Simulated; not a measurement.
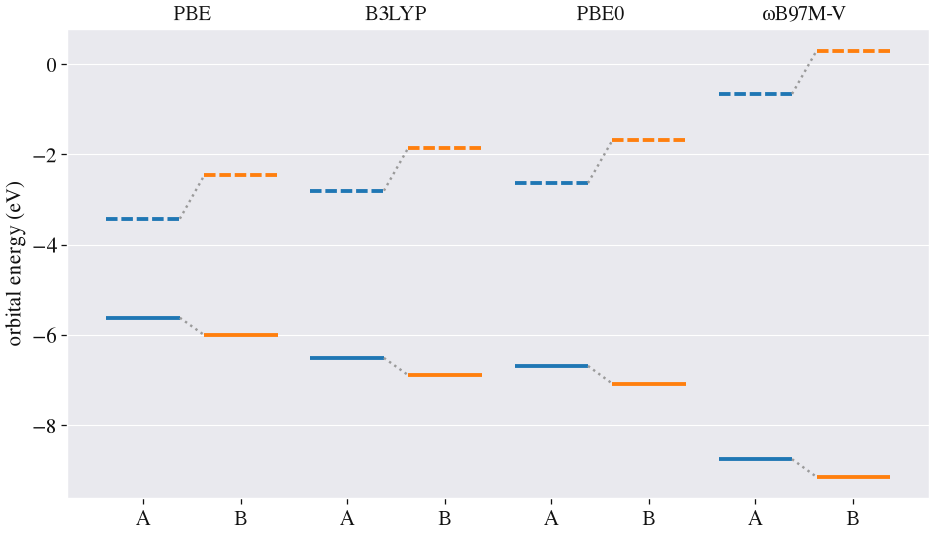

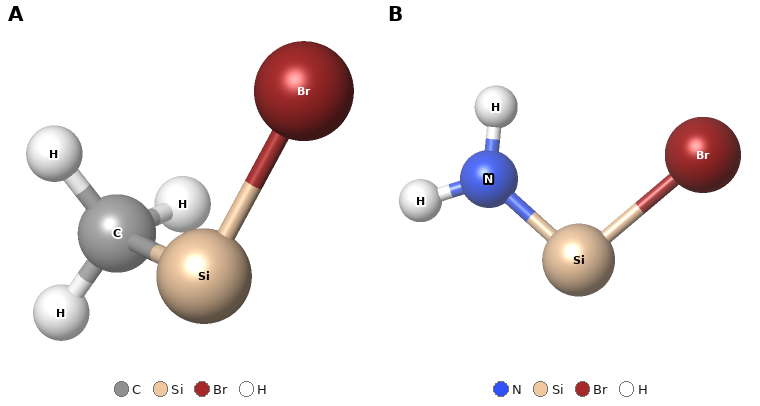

One change: A, CH₃BrSi (SMILES C[Si]Br), becomes B, SiNH₂Br (SMILES N[Si]Br). CH₃ on Si is replaced by NH₂. HOMO (solid) and LUMO (dashed) computed in def2-TZVPP at PBE0-D4/def2-TZVP geometries, both minima by their frequencies, gas phase. Empty levels above zero depend strongly on the basis.

### What does the change do to HOMO and LUMO?

PBE: the HOMO falls by 0.38 eV, the LUMO rises by 0.96 eV, and the separation goes from 2.19 to 3.54 eV. B3LYP: the HOMO falls by 0.39 eV, the LUMO rises by 0.95 eV, and the separation goes from 3.70 to 5.04 eV. PBE0: the HOMO falls by 0.39 eV, the LUMO rises by 0.95 eV, and the separation goes from 4.05 to 5.39 eV. ωB97M-V: the HOMO falls by 0.39 eV, the LUMO rises by 0.96 eV, and the separation goes from 8.09 to 9.44 eV.

### Do the functionals agree on the effect?

They agree on the direction for both levels; the HOMO shift lies between −0.39 and −0.38 eV and the LUMO shift between 0.95 and 0.96 eV, while the separations themselves differ by up to 5.9 eV between functionals.
